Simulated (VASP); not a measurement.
# PbAu2: structure and properties in VASP, part 2 of 5

Aim: relax PbAu2 with PBEsol, compute its properties on that cell and hold them against experiment. Left out of this account: 1 further run (relaxation: a spoilt try). The start is a cell from a database of measured crystal structures.

VASP 6.6.1; PBEsol; plane waves and PAW (Pb_d, Au).

So far. Step 2 (Full relaxation (PBEsol)): It ends with forces that vanish by symmetry and a pressure of 0.00 GPa. The volume lies +0.8 % from that of the database's start.

The database entry behind the starting cell is an old determination (1934), so it need not match the best structure at ambient conditions.

**3. Density, ELF and potential (PBEsol)**

A single point on the relaxed cell gives a clean self-consistent state, with density, ELF and potential written out.

File INCAR:

```
SYSTEM = PbAu2
PREC = Accurate
ENCUT = 400
EDIFF = 1E-06
NELM = 100
ISMEAR = 1
SIGMA = 0.2
LREAL = .FALSE.
ALGO = Normal
GGA = PS
NBANDS = 44
LASPH = .TRUE.
LORBIT = 11
LWAVE = .FALSE.
LCHARG = .TRUE.
ISIF = 2
LELF = .TRUE.
LVHAR = .TRUE.
```

File POSCAR:

```
PbAu2
1.0
    0.0000000000      3.9745126902      3.9745126902
    3.9745126902      0.0000000000      3.9745126902
    3.9745126902      3.9745126902      0.0000000000
Pb Au
2 4
Direct
    0.0000000000      0.0000000000      0.0000000000
    0.2500000000      0.2500000000      0.2500000000
    0.6250000000      0.6250000000      0.6250000000
    0.1250000000      0.6250000000      0.6250000000
    0.6250000000      0.6250000000      0.1250000000
    0.6250000000      0.1250000000      0.6250000000
```

File KPOINTS:

```
Automatic mesh
0
Gamma
4 4 4
0 0 0
```

The projector-augmented-wave data sets are Pb_d and Au (PBE family, release 64).

Started as:

```
> mpirun -np 4 vasp_std
```

Log:

```text
[banner, memory and clock lines left out]
running    4 mpi-ranks, on    1 nodes
 distrk:  each k-point on    4 cores,    1 groups
 distr:  one band on    1 cores,    4 groups

 POSCAR found type information on POSCAR PbAu
 POSCAR found :  2 types and       6 ions
 [... a notice as in an earlier step ...]

 LDA part: xc-table for (Slater+PW92), standard interpolation
 POSCAR, INCAR and KPOINTS ok, starting setup
 FFT: planning ... GRIDC
 FFT: planning ... GRID_SOFT
 FFT: planning ... GRID
 WAVECAR not read
 entering main loop
       N       E                     dE             d eps       ncg     rms          rms(c)
DAV:   1     0.694295397761E+03    0.69430E+03   -0.29673E+04   704   0.154E+03
DAV:   2     0.454688125229E+02   -0.64883E+03   -0.62341E+03   744   0.431E+02
DAV:   3    -0.227633231285E+02   -0.68232E+02   -0.65156E+02   780   0.161E+02
DAV:   4    -0.255016773439E+02   -0.27384E+01   -0.27139E+01   860   0.313E+01
DAV:   5    -0.256079476525E+02   -0.10627E+00   -0.10623E+00   972   0.650E+00    0.151E+01
DAV:   6    -0.240470726856E+02    0.15609E+01   -0.58870E+00   780   0.133E+01    0.106E+01
DAV:   7    -0.239767645473E+02    0.70308E-01   -0.25643E-01   808   0.305E+00    0.554E+00
DAV:   8    -0.239509557417E+02    0.25809E-01   -0.77052E-02   936   0.165E+00    0.425E-01
DAV:   9    -0.239495728837E+02    0.13829E-02   -0.70434E-03   920   0.729E-01    0.126E-01
DAV:  10    -0.239494465060E+02    0.12638E-03   -0.10893E-03   952   0.241E-01    0.245E-02
DAV:  11    -0.239494522526E+02   -0.57465E-05   -0.31131E-05   856   0.409E-02    0.446E-03
DAV:  12    -0.239494524450E+02   -0.19244E-06   -0.13844E-06   496   0.742E-03
   1 F= -.23949452E+02 E0= -.23953154E+02  d E =0.111035E-01
```

It took 14 s on 4 MPI ranks of Intel Xeon Platinum 8259CL at 2.50GHz (Skylake/Cascade Lake), shared host; peak memory 0.57 GiB.

Parts of OUTCAR (step 3):

```text
  LATTYP: Found a face centered cubic cell.
 ALAT       =     7.9490253804

 Found      8 irreducible k-points:

   ENCUT  =  400.0 eV  29.40 Ry    5.42 a.u.   9.17  9.17  9.17*2*pi/ulx,y,z

   NELECT =      72.0000    total number of electrons

 E-fermi :   8.2927

 k-point     1 :       0.0000    0.0000    0.0000
  band No.  band energies     occupation
    ...
     32       6.9316      2.00000
     33       6.9316      2.00000
     34       7.4169      2.00000
     35       7.4169      2.00000
     36       7.4169      2.00000
     37       8.7628     -0.00440
     38       9.7585     -0.00000
     39       9.7585     -0.00000
     40       9.7585     -0.00000
     41      11.2399     -0.00000
    ...

 k-point     2 :       0.2500    0.0000    0.0000
  band No.  band energies     occupation
    ...
     32       5.9832      2.00000
     33       6.9315      2.00000
     34       7.0022      2.00000
     35       7.7327      2.00055
     36       7.7327      2.00055
     37       8.7319     -0.00808
     38       9.5242     -0.00000
     39       9.5242     -0.00000
     40      11.3518     -0.00000
     41      11.3518     -0.00000
    ...

  Total        0.0044743      0.0044743      0.0044743     -0.0000000     -0.0000000     -0.0000000
  in kB        0.0570891      0.0570891      0.0570891     -0.0000000     -0.0000000     -0.0000000
  external PRESSURE =       0.0570891 kB  Pullay stress =       0.0000000 kB

  FREE ENERGIE OF THE ION-ELECTRON SYSTEM (eV)
  ---------------------------------------------------
  free  energy   TOTEN  =       -23.9494524450 eV

  energy  without entropy=      -23.9605559374  energy(sigma->0) =      -23.95315361

 total charge
# of ion       s       p       d       tot
------------------------------------------
    1        1.410   0.662   9.825  11.896
    2        1.410   0.662   9.825  11.896
    3        0.589   0.338   8.735   9.662
    4        0.589   0.338   8.735   9.662
    5        0.589   0.338   8.735   9.662
    6        0.589   0.338   8.735   9.662
--------------------------------------------------
tot          5.178   2.673  54.588  62.439

[... 7 parts as in an earlier step ...]

[... 6 further parts left out ...]
```

This step gave:

| Item | Value |
| --- | --- |
| SCF cycles | 12 |
| pressure | 0.005709 GPa |

Valence electrons inside each PAW sphere by angular momentum. Sphere charges, by row:

```tsv
atom	s (e)	p (e)	d (e)	tot (e)
Pb1	1.41	0.662	9.825	11.9
Pb2	1.41	0.662	9.825	11.9
Au3	0.589	0.338	8.735	9.662
Au4	0.589	0.338	8.735	9.662
Au5	0.589	0.338	8.735	9.662
Au6	0.589	0.338	8.735	9.662
```

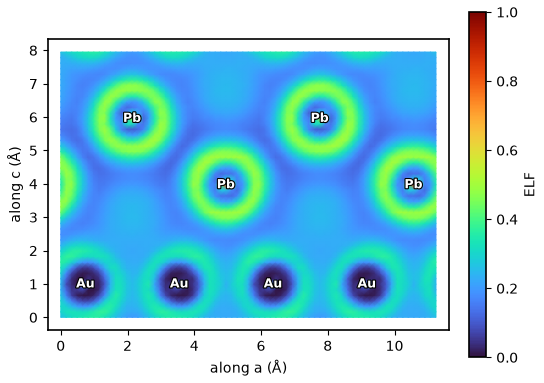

ELF in the ac plane of a cell with a along [110], b along [-110] and c along [001] of the cube at fractional y = 0.000, with atoms of Pb and Au within 0.2 Å of it. It is the smooth field of the valence electrons, not physical close to the nuclei. The map starts off the cell's origin, so that atoms lie inside it.

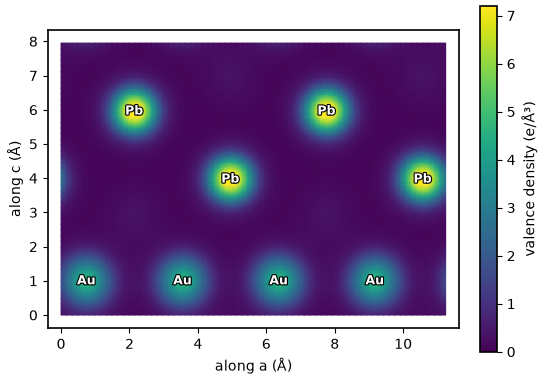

Valence density in the ac plane of a cell with a along [110], b along [-110] and c along [001] of the cube at fractional y = 0.000, with atoms of Pb and Au within 0.2 Å of it. It is the smooth field of the valence electrons, not physical close to the nuclei. The map starts off the cell's origin, so that atoms lie inside it.

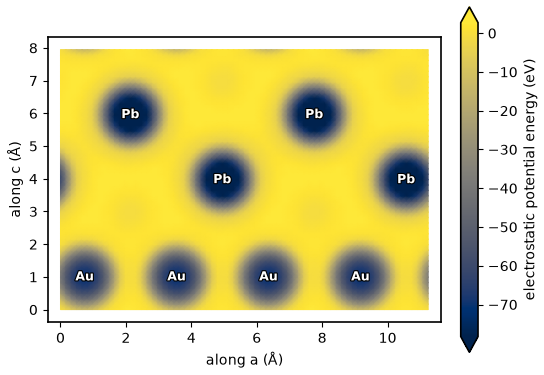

Electrostatic potential energy in the ac plane of a cell with a along [110], b along [-110] and c along [001] of the cube at fractional y = 0.000, with atoms of Pb and Au within 0.2 Å of it. With pseudopotentials it is smooth inside the atoms' cores, unlike the true potential. The map starts off the cell's origin, so that atoms lie inside it.

In this run the pressure is 0.01 GPa, small enough to go on.

**4. Band structure (PBEsol)**

Levels along the symmetry lines show where the bands peak and cross; KPOINTS_OPT computes them in the converged potential.

File INCAR:

```
SYSTEM = PbAu2
PREC = Accurate
ENCUT = 400
EDIFF = 1E-06
NELM = 100
ISMEAR = 1
SIGMA = 0.2
LREAL = .FALSE.
ALGO = Normal
GGA = PS
NBANDS = 54
LASPH = .TRUE.
LORBIT = 11
LWAVE = .FALSE.
LCHARG = .FALSE.
KPAR = 4
```

POSCAR is that of step 3.

KPOINTS is that of step 3.

File KPOINTS_OPT:

```
Line mode
16
Line-mode
Reciprocal
  0.00000000   0.00000000   0.00000000 GAMMA
  0.50000000   0.00000000   0.50000000 X

  0.50000000   0.00000000   0.50000000 X
  0.50000000   0.25000000   0.75000000 W

  0.50000000   0.25000000   0.75000000 W
  0.37500000   0.37500000   0.75000000 K

  0.37500000   0.37500000   0.75000000 K
  0.00000000   0.00000000   0.00000000 GAMMA

  0.00000000   0.00000000   0.00000000 GAMMA
  0.50000000   0.50000000   0.50000000 L

  0.50000000   0.50000000   0.50000000 L
  0.62500000   0.25000000   0.62500000 U

  0.62500000   0.25000000   0.62500000 U
  0.50000000   0.25000000   0.75000000 W

  0.50000000   0.25000000   0.75000000 W
  0.50000000   0.50000000   0.50000000 L

  0.50000000   0.50000000   0.50000000 L
  0.37500000   0.37500000   0.75000000 K

  0.62500000   0.25000000   0.62500000 U
  0.50000000   0.00000000   0.50000000 X
```

Started as:

```
> mpirun -np 4 vasp_std
```

Log:

```text
[banner, memory and clock lines left out]
running    4 mpi-ranks, on    1 nodes
 distrk:  each k-point on    1 cores,    4 groups
 distr:  one band on    1 cores,    1 groups

 POSCAR found type information on POSCAR PbAu
 POSCAR found :  2 types and       6 ions
 [... a notice as in an earlier step ...]

 LDA part: xc-table for (Slater+PW92), standard interpolation
 POSCAR, INCAR and KPOINTS ok, starting setup
 FFT: planning ... GRIDC
 FFT: planning ... GRID_SOFT
 FFT: planning ... GRID
 WAVECAR not read
 entering main loop
       N       E                     dE             d eps       ncg     rms          rms(c)
DAV:   1     0.679443578375E+03    0.67944E+03   -0.28270E+04   870   0.126E+03
DAV:   2     0.422187335880E+02   -0.63722E+03   -0.59285E+03   914   0.364E+02
DAV:   3    -0.230875060548E+02   -0.65306E+02   -0.62690E+02   954   0.132E+02
DAV:   4    -0.255006523365E+02   -0.24131E+01   -0.24035E+01  1008   0.254E+01
DAV:   5    -0.256090208531E+02   -0.10837E+00   -0.10836E+00  1224   0.551E+00    0.151E+01
DAV:   6    -0.240536961590E+02    0.15553E+01   -0.44494E+00   968   0.108E+01    0.105E+01
DAV:   7    -0.239759947701E+02    0.77701E-01   -0.21017E-01  1040   0.260E+00    0.561E+00
DAV:   8    -0.239509728534E+02    0.25022E-01   -0.51575E-02  1160   0.126E+00    0.389E-01
DAV:   9    -0.239494861660E+02    0.14867E-02   -0.83193E-03  1148   0.766E-01    0.801E-02
DAV:  10    -0.239494500608E+02    0.36105E-04   -0.61899E-04   984   0.126E-01    0.237E-02
DAV:  11    -0.239494516885E+02   -0.16277E-05   -0.49590E-05  1226   0.488E-02    0.117E-02
DAV:  12    -0.239494529227E+02   -0.12343E-05   -0.44218E-06   920   0.196E-02    0.403E-03
DAV:  13    -0.239494524787E+02    0.44407E-06   -0.34548E-07   546   0.496E-03
   1 F= -.23949452E+02 E0= -.23953154E+02  d E =0.111045E-01
 Start KPOINTS_OPT (optional k-point list driver)
k-point batch [1-8\160]
       N       E                     dE             ncg
DAV:   1     0.598253044613E+04    0.35978E+04      864
DAV:   2     0.959259821601E+03   -0.50233E+04      908
DAV:   3     0.481134536194E+03   -0.47813E+03      982
DAV:   4     0.464629901703E+03   -0.16505E+02      994
DAV:   5     0.463785514116E+03   -0.84439E+00     1280
DAV:   6     0.463778983327E+03   -0.65308E-02     1018
DAV:   7     0.463778812416E+03   -0.17091E-03     1288
DAV:   8     0.463778810798E+03   -0.16178E-05      786
DAV:   9     0.463778810720E+03   -0.78149E-07      576
[...]
k-point batch [153-160\160]
       N       E                     dE             ncg
DAV:   1     0.607104150506E+04   -0.68214E+04      876
DAV:   2     0.886528292447E+03   -0.51845E+04      908
DAV:   3     0.360892928083E+03   -0.52564E+03      982
DAV:   4     0.342113789312E+03   -0.18779E+02      986
DAV:   5     0.341193912999E+03   -0.91988E+00     1258
DAV:   6     0.341184953926E+03   -0.89591E-02     1026
DAV:   7     0.341184711735E+03   -0.24219E-03     1282
DAV:   8     0.341184710480E+03   -0.12542E-05      748
DAV:   9     0.341184710398E+03   -0.82118E-07      564
```

The job ended after 2.4 min (4 MPI ranks; peak memory 1.1 GiB).

Parts of OUTCAR (step 4):

```text
 Found      8 irreducible k-points:

   k-points           NKPTS =      8   k-points in BZ     NKDIM =      8   number of bands    NBANDS=     54

   NELECT =      72.0000    total number of electrons

 E-fermi :   8.2927

 k-point     1 :       0.0000    0.0000    0.0000
  band No.  band energies     occupation
    ...
     32       6.9317      2.00000
     33       6.9317      2.00000
     34       7.4169      2.00000
     35       7.4169      2.00000
     36       7.4169      2.00000
     37       8.7630     -0.00439
     38       9.7585     -0.00000
     39       9.7585     -0.00000
     40       9.7585     -0.00000
     41      11.2399     -0.00000
    ...

 k-point     2 :       0.2500    0.0000    0.0000
  band No.  band energies     occupation
    ...
     32       5.9833      2.00000
     33       6.9316      2.00000
     34       7.0023      2.00000
     35       7.7326      2.00055
     36       7.7326      2.00055
     37       8.7319     -0.00808
     38       9.5242     -0.00000
     39       9.5242     -0.00000
     40      11.3518     -0.00000
     41      11.3518     -0.00000
    ...

  Total        0.0051793      0.0051793      0.0051793      0.0000000     -0.0000000      0.0000000
  in kB        0.0660852      0.0660852      0.0660852      0.0000000     -0.0000000      0.0000000
  external PRESSURE =       0.0660852 kB  Pullay stress =       0.0000000 kB

 POSITION                                       TOTAL-FORCE (eV/Angst)
 -----------------------------------------------------------------------------------
      0.00000      0.00000      0.00000         0.000000      0.000000      0.000000
      1.98726      1.98726      1.98726        -0.000000     -0.000000     -0.000000
      4.96814      4.96814      4.96814        -0.000000     -0.000000     -0.000000
      4.96814      2.98088      2.98088        -0.000000     -0.000000     -0.000000
      2.98088      2.98088      4.96814         0.000000     -0.000000     -0.000000
      2.98088      4.96814      2.98088         0.000000     -0.000000     -0.000000
 -----------------------------------------------------------------------------------
    total drift:                                0.000000      0.000000      0.000000

  FREE ENERGIE OF THE ION-ELECTRON SYSTEM (eV)
  ---------------------------------------------------
  free  energy   TOTEN  =       -23.9494524787 eV

  energy  without entropy=      -23.9605569855  energy(sigma->0) =      -23.95315398

[... 9 parts as in an earlier step ...]

[... 5 further parts left out ...]
```

The k-mesh is coarse for a metal. Spin-orbit coupling is off here; with elements this heavy it splits and shifts levels by tenths of an eV or more.

Numbers from this step:

| Quantity | Value |
| --- | --- |
| SCF cycles | 13 |
| bands | 54 |
| pressure | 0.006609 GPa |
| metallic | yes |

The electronic bands at the labelled points (eV, zero at the Fermi level; # counts the bands kept):

```tsv
point	#23	#24	#25	#26	#27	#28	#29	#30
Γ	-1.36	-0.88	-0.88	-0.88	0.47	1.47	1.47	1.47
X	-2.84	-2.84	-0.77	-0.77	2.89	2.89	4.20	4.20
W	-2.44	-2.44	-0.12	-0.12	0.74	0.74	4.55	4.55
K	-2.62	-2.53	-0.74	-0.15	1.50	1.77	3.42	3.71
Γ	-1.36	-0.88	-0.88	-0.88	0.47	1.47	1.47	1.47
L	-1.96	-1.36	-0.89	-0.89	1.44	1.44	1.81	3.89
U	-2.62	-2.53	-0.74	-0.15	1.50	1.77	3.42	3.71
W	-2.44	-2.44	-0.12	-0.12	0.74	0.74	4.55	4.55
L	-1.96	-1.36	-0.89	-0.89	1.44	1.44	1.81	3.89
K	-2.62	-2.53	-0.74	-0.15	1.50	1.77	3.42	3.71
jump to U	-2.62	-2.53	-0.74	-0.15	1.50	1.77	3.42	3.71
X	-2.84	-2.84	-0.77	-0.77	2.89	2.89	4.20	4.20
```

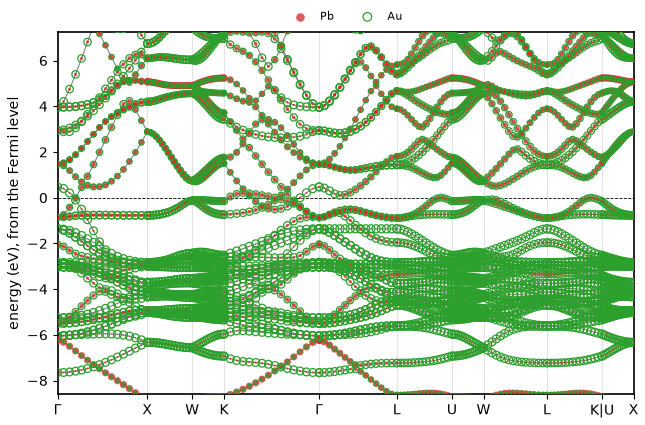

Electronic bands along the path; dots are coloured as in the legend, and their area grows with the weight.

There is no gap at this level.

(Part 2 of 5 ends here.)

[Lines on the potential files, build, host, timing and source positions are cut from VASP's logs without a mark.]

[Logs are printed without paths, hosts, clocks, repeated set-up lines and the standing remarks that a program may print on its own settings, such as how far it seeks lower states.]

[Hosts, paths, dates, database ids (printed as entryN), source tags and the programs' standing remarks are cut or masked in the printed files.]

[A measured line is paired with the nearest computed mode of its activity, which favours agreement.]

[In band tables of VASP the shares of atoms and orbitals are scaled to a sum of 1 inside the atoms' spheres.]
